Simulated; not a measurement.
# Is the response still linear at 0.25 V/Å? 1T-SiTe2 bilayer, AA

The dipole of a slab grows in proportion to a weak field along its normal. Does the weak-field slope carry to a strong field?

**Method.** Plane waves with PAW datasets (the program's set soft_2), PBE-D4; atoms held at their relaxed places, 18 Å of vacuum, dipole correction, cell area 12.15 Å², 18×18 k-points, smearing 0.02585 eV. Without field the slab has no gap over 0.05 eV.

```
  run  field (V/Å)  dipole (e·Å)
run 1        −0.03      −0.02515
run 2         0.00       0.00000
run 3         0.03       0.02515
run 4         0.25             ?
```

**Question.** What value belongs in the row marked “?”, and how far can the other rows tell?

A least-squares line through the 3 rows shown has slope 0.838333 and intercept 0.000000; no row lies more than 0.00001 e·Å off it. A perfect conductor with that slope would be 180.95 × 0.83833 / 12.15 = 12.49 Å thick. At 0.25 it gives 0.838333 × 0.25 + 0.000000 = 0.20958 e·Å, beyond the rows fitted. Rounding and scatter of the rows alone allow about ±0.00004 e·Å there.

The run itself gives 0.20961 e·Å: a miss of +0.00003 e·Å. That is under 1 % of the induced dipole, so the response is still linear.

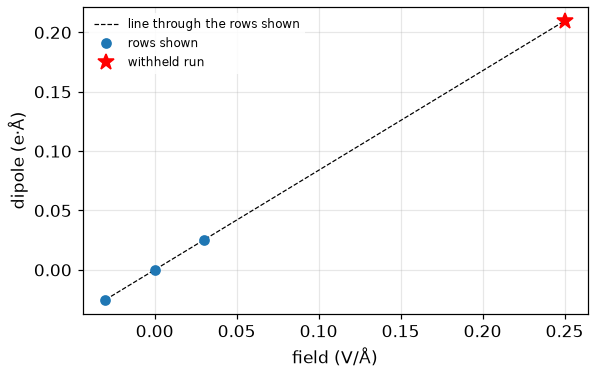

The fit and the withheld run.

**Limits.** Ions are held, so this is the electronic response. Of the series that stay linear within 1 %, this collection keeps about one in seven, and it keeps all that bend. With a small gap or none the response hangs on mesh and smearing, which were not varied here. Spin-orbit coupling is left out, which changes the bands of elements this heavy.

Wall times in the study that this comes from, which may hold more runs than are used here (SiTe2, 6 atoms, cutoff 420 eV), all on 4 threads of Intel Xeon Platinum 8259CL at 2.50GHz (Skylake/Cascade Lake), shared host:

| run | level | k-mesh | runs | wall time |
| --- | --- | --- | --- | --- |
| cell relaxation | PBE-D4 | 12×12×1 | 1 | 82 s |
| SCF, bands and DOS | PBE-D4 | 18×18×1 | 2 | 37 to 38 s each |
| SCF and bands | PBE-D4 | 18×18×1 | 4 | 24 s each |
| relaxation of atoms | PBE-D4 | 12×12×1 | 2 | 27 s each |
| SCF and bands | PBE, spin-orbit | 12×12×1 | 2 | 88 s each |

[Logs are printed without paths, hosts, clocks, repeated set-up lines and the standing remarks that a program may print on its own settings, such as how far it seeks lower states.]
